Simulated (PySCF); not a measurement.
```xyz
5
charge -1, multiplicity 1
Al   -0.8139   -0.2239   -0.0349
Br    1.5983   -0.1158    0.1081
H    -1.3758   -0.4277    1.4817
H    -1.3212    1.1847   -0.6797
H    -1.1908   -1.4907   -0.9898
```

Describe the molecule in this file.

Formula AlBrH3(-). Its SMILES string is `[AlH3-][Br]`. This geometry has C3v symmetry. Coordination: 1 Al tetrahedral.

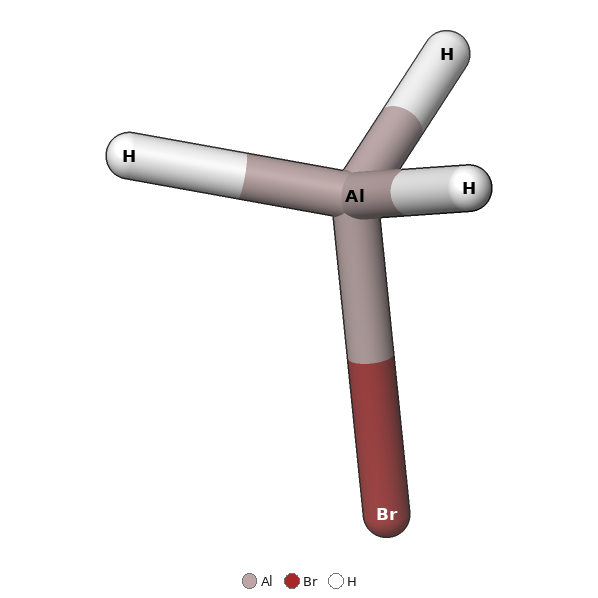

Simulated data, not a measurement (program: PySCF).

Run time: the TDDFT wB97X-D/def2-SVPD run behind this (5 atoms in its input) took 20 s (wall time) on one thread (processor not recorded).
